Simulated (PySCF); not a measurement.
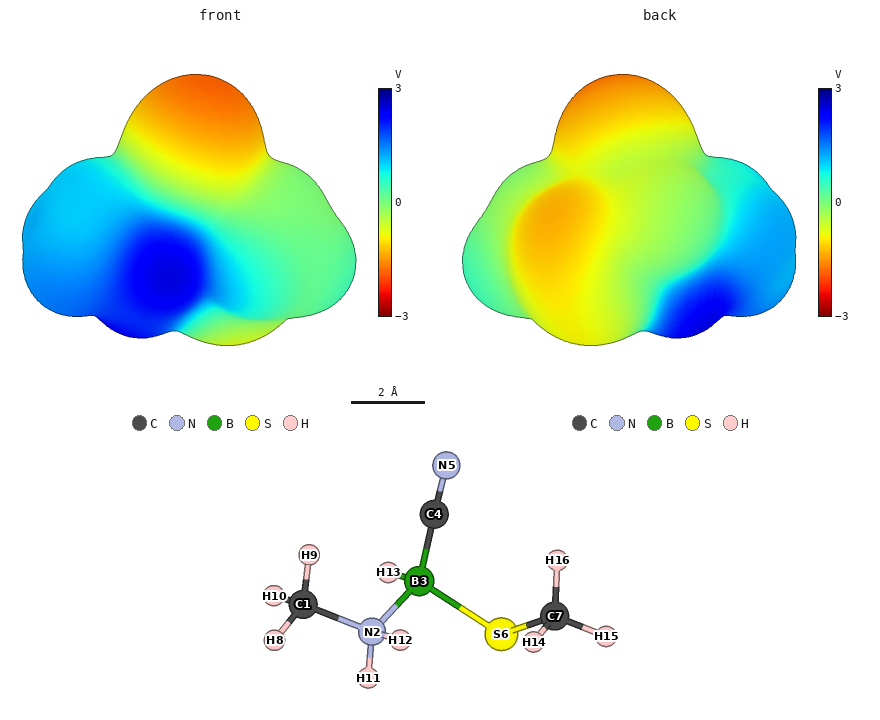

*C3H9BN2S. The molecular electrostatic potential painted on the density surface at 0.001 e/bohr³, seen from the front and from behind; the colour scale runs from red (negative) to blue (positive). The bare structure is drawn below in the same view.*

Geometry: GFN2-xTB.

Computed with PBE0/def2-SVPD, SCF density, gas phase (PySCF).

```yaml
atoms:
  - { symbol: C, position_ang: [-2.1344, -0.8129, 0.5498] }
  - { symbol: N, position_ang: [-0.7501, -0.8625, 0.0732] }
  - { symbol: B, position_ang: [-0.1932, 0.5288, -0.6172] }
  - { symbol: C, position_ang: [-0.1804, 1.5986, 0.4917] }
  - { symbol: N, position_ang: [-0.1478, 2.3801, 1.3336] }
  - { symbol: S, position_ang: [1.5645, 0.0795, -1.2200] }
  - { symbol: C, position_ang: [2.5754, 0.3051, 0.2839] }
  - { symbol: H, position_ang: [-2.4443, -1.7621, 0.9886] }
  - { symbol: H, position_ang: [-2.2259, -0.0234, 1.2942] }
  - { symbol: H, position_ang: [-2.7890, -0.5730, -0.2856] }
  - { symbol: H, position_ang: [-0.6317, -1.5867, -0.6352] }
  - { symbol: H, position_ang: [-0.1203, -1.0844, 0.8439] }
  - { symbol: H, position_ang: [-0.8844, 0.7802, -1.5428] }
  - { symbol: H, position_ang: [2.3748, -0.4883, 1.0015] }
  - { symbol: H, position_ang: [3.6132, 0.2550, -0.0283] }
  - { symbol: H, position_ang: [2.3660, 1.2749, 0.7247] }
```

**Where is the surface potential most negative and most positive?**

The most negative region (about −1.8 V, or −42 kcal/mol for a unit charge) lies over N5, the most positive (about +2.5 V, or +58 kcal/mol for a unit charge) over H11 and H12. N5 is a likely acceptor of a hydrogen bond.

**How polar is the molecule by this calculation?**

Its dipole moment is 6.67 D.

Cost: the TDDFT PBE0/def2-SVPD run behind this (16 atoms in its input) took 83 s of wall time on one thread of Arm Neoverse N1, with a peak memory of 0.86 GiB. The host was shared, so the time is rough.
